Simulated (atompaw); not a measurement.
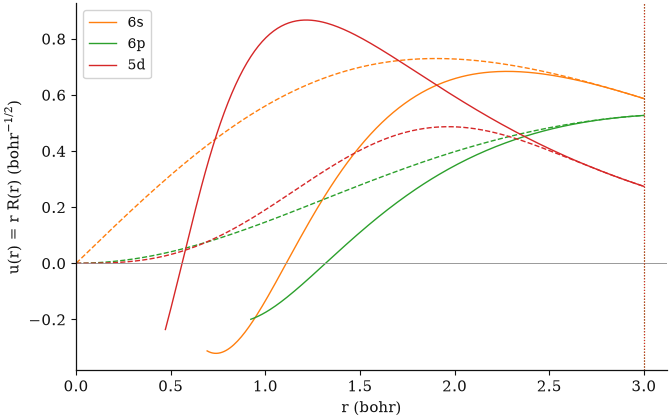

*Partial waves u(r) = r R(r), all-electron (solid) and pseudo (dashed). Dotted lines mark the matching radii. The innermost oscillations of some all-electron curves aren't drawn.*

Pseudo-waves: 6s has no node; 6p has no node; 5d has no node.

# Pseudopotential generation for Au

System: gold (Au, Z = 79), core [Xe] 4f14, reference valence 5d10 6s0.5 6p0 (an ion of charge +0.5), valence charge 11.
Method: PAW (atompaw) potential, PBE, scalar-relativistic, made with atompaw 4.2.0.5.

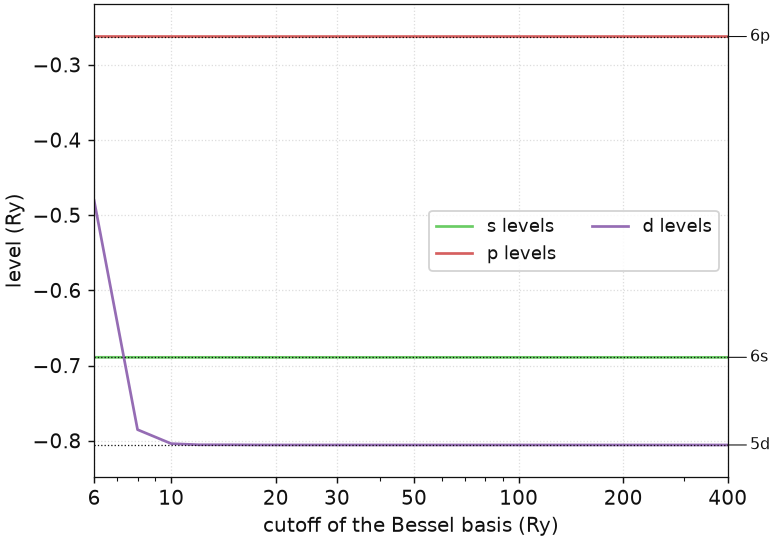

*The pseudo-atom Hamiltonian at the reference potential is diagonalised in spherical Bessel functions (20 bohr box) up to the cutoff. Curves: the lowest levels of each channel that holds a bound state. Dotted lines: the all-electron valence levels.*

- Ghost states: no ghost state below the valence levels in the s, p, d, f channels. The curves of the valence states settle on the dotted lines.
- All-electron valence levels: 6s: -0.69 Ry; 6p: -0.26 Ry; 5d: -0.81 Ry.

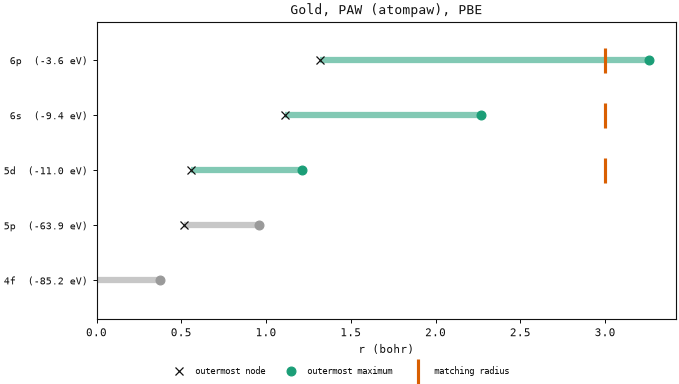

*Outer shells of the all-electron reference atom: each bar runs from the outermost node (or the nucleus) to the outermost maximum of u(r); the tick is the radius chosen for the pseudo-wave. Shells without a tick have no pseudo-wave of their own. Levels, nodes and maxima are from ld1.x, scalar-relativistic.*

- Radii against the shells: 5d: 3.00 bohr, outside the maximum; 6s: 3.00 bohr, outside the maximum; 6p: 3.00 bohr, between node and maximum.

These pictures come from the run below.

## The input
```
Au 79
GGA-PBE scalarrelativistic loggrid 2001 logderivrange -3 5 201
6 6 5 4 0 0
6 0 0.5
6 1 0
0 0 0
c
c
c
c
c
v
c
c
c
c
v
c
c
v
c
2
3.00 2.95 2.54 2.05
y
1.45
n
y
4.6
n
y
1.6
n
custom rrkj gramschmidtortho besselshape
3 0.5 ultrasoft
3.00
3.00
3.00
3.00
3.00
3.00
```

The lines that ask for output files, and the closing END, are left off the end of the input.

Command:
```bash
atompaw < Au.input > Au.log
```

## Log
```
 Completed calculations for Au (AE)

 Exchange-correlation type: GGA, Perdew-Burke-Ernzerhof

 Radial integration grid is logarithmic
 r0 =   8.6915222E-05 h =   6.8663025E-03   n =      2001 rmax =   8.0000000E+01

 Scalar relativistic calculation

 AEatom converged in  36 iterations
   nz     =  79.00
   delta  =       1.794300025167E-15

 All Electron Orbital energies:
  n  l      occupancy      energy
  1  0      2.0000000E+00 -5.9381528E+03
  2  0      2.0000000E+00 -1.0479428E+03
  3  0      2.0000000E+00 -2.4756865E+02
  4  0      2.0000000E+00 -5.3969287E+01
  5  0      2.0000000E+00 -8.2661578E+00
  6  0      5.0000000E-01 -6.8908954E-01
  2  1      6.0000000E+00 -9.0583361E+02
  3  1      6.0000000E+00 -2.0635838E+02
  4  1      6.0000000E+00 -4.0459474E+01
  5  1      6.0000000E+00 -4.6971152E+00
  6  1      0.0000000E+00 -2.6236370E-01
  3  2      1.0000000E+01 -1.6238517E+02
  4  2      1.0000000E+01 -2.4252217E+01
  5  2      1.0000000E+01 -8.0565908E-01
  4  3      1.4000000E+01 -6.2616201E+00

 Total energy
   Total                    :   -38023.46499281036085

 ---
 Completed calculations for Au (SC)

 Exchange-correlation type: GGA, Perdew-Burke-Ernzerhof

 Radial integration grid is logarithmic
 r0 =   8.6915222E-05 h =   6.8663025E-03   n =      2001 rmax =   8.0000000E+01

 Scalar relativistic calculation

 SCatom converged in   3 iterations
   nz     =  79.00
   delta  =       3.229549440357E-17

 Valence Electron Orbital energies:
  n  l      occupancy      energy
   6  0      5.0000000E-01 -6.8908954E-01
   6  1      0.0000000E+00 -2.6236370E-01
   5  2      1.0000000E+01 -8.0565908E-01

 Total energy
   Total                    :   -38023.46499280855642
   Valence                  :     -774.61375571148847

 PAW parameters:
       lmax =            2
         rc =    3.0038841556484557
        irc =         1523
   rc_shape =    2.9629137661708871
    rc_vloc =    2.5474929664851524
    rc_core =    2.0590531746843612
   Vloc: Non norm-conserving form with l= 3;e=   5.0000E-01
   Projector type: RRKJ pseudization + Gram-Schmidt ortho.
   Bessel compensation charge shape zeroed at   2.9629E+00

 Number of basis functions     6
 No.   n  nodes  l      Energy         Cp coeff         Occ
  1    6    5    0   -0.6890895E+00  0.1000000E+01  0.5000000E+00
  2  999    6    0    0.1450000E+01  0.7168811E-01  0.0000000E+00
  3    6    4    1   -0.2623637E+00  0.1000000E+01  0.0000000E+00
  4  999    5    1    0.4600000E+01  0.2319751E+00  0.0000000E+00
  5    5    2    2   -0.8056591E+00  0.1000000E+01  0.1000000E+02
  6  999    3    2    0.1600000E+01 -0.1790649E+00  0.0000000E+00

 Eigenvalues of overlap operator (in the basis of projectors):
    1        6.11090848E-02
    2        1.14761183E-01
    3        1.03105897E+00
    4        2.40137964E+00
    5        2.91013500E+00
    6        1.63851205E+02

 Orbital leakage outside PAW augmentation regions
   orb  is_core?  %out_of_sphere
   1 0    T           0.00
   2 0    T           0.00
   3 0    T           0.00
   4 0    T           0.00
   5 0    T           0.00
   6 0    F          34.21
   2 1    T           0.00
   3 1    T           0.00
   4 1    T           0.00
   5 1    T           0.03
   6 1    F          72.90
   3 2    T           0.00
   4 2    T           0.00
   5 2    F           4.56
   4 3    T           0.00

 Summary of PAW energies
   Total valence energy     :   -774.61376256594065
   Smooth energy            :      5.69540387949184
   One center               :   -780.30916644543254
   Smooth kinetic           :      9.00392779912966
   Vloc energy              :     -1.85250370388479
   Smooth exch-corr         :     -4.22326512017719
   One-center xc            :   -720.14921709976988
```

## Summary

- outcome: generated
- cutoffs needed: 12 Ry and 18 Ry (the cutoffs, on a coarse ladder, from which the occupation-weighted sum of valence levels, in a spherical-Bessel basis at the reference potential, stays within 10 and 1 mRy of its value at 400 Ry); ghost states and empty shells don't enter this sum
- ghost test: no ghost state below the valence levels in the s, p, d, f channels (spherical-Bessel basis up to 400 Ry, 20 bohr box)
- lowest eigenvalue of the overlap operator S in a Bessel basis (separate test): 0.21 (p channel)
- overlap eigenvalues printed by atompaw (projector basis): 0.0611, 0.115, 1.03, 2.4, 2.91, 164
- share of each valence orbital outside the PAW sphere: 6s 34 %, 6p 73 %, 5d 5 %
- range over which the phases arctan(r u′/u) at the test radius agree within 0.05 rad (a looser test near the poles than one of phase shifts): s: up to about 2.2 Ry; p: over the whole range computed; d: over the whole range computed
- valence energy, all-electron and PAW: −774.6138 and −774.6138 Ry
- hardware: 1 CPU thread, shared host
- wall time: 13 s
